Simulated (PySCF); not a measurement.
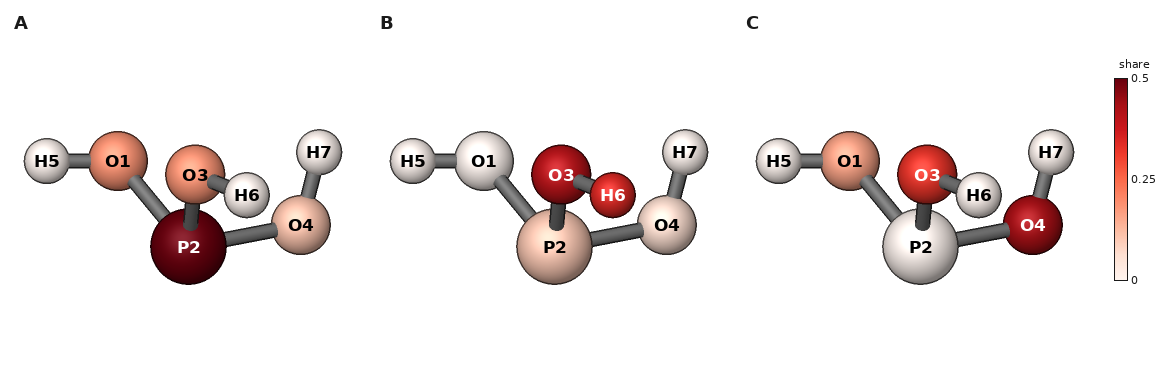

Each panel colours the atoms by their Löwdin share in one orbital (up to four of the largest shares; other atoms are shown as zero). Geometry: a distorted geometry made from a computed GFN2-xTB structure, not a minimum. Level of theory: PBE0/def2-SVPD (PySCF 2.14.0).

> The panels show the HOMO−1, HOMO, LUMO, in some order. Which is which?

A: HOMO, −7.32 eV; P2 0.50, O1 0.18, O3 0.18, O4 0.11
B: LUMO, −0.27 eV; O3 0.40, H6 0.34, P2 0.10, O4 0.06
C: HOMO−1, −9.47 eV; O4 0.43, O3 0.33, O1 0.16

The TDDFT PBE0/def2-SVPD run behind this (7 atoms in its input) took 7.1 s on one thread (processor not recorded).
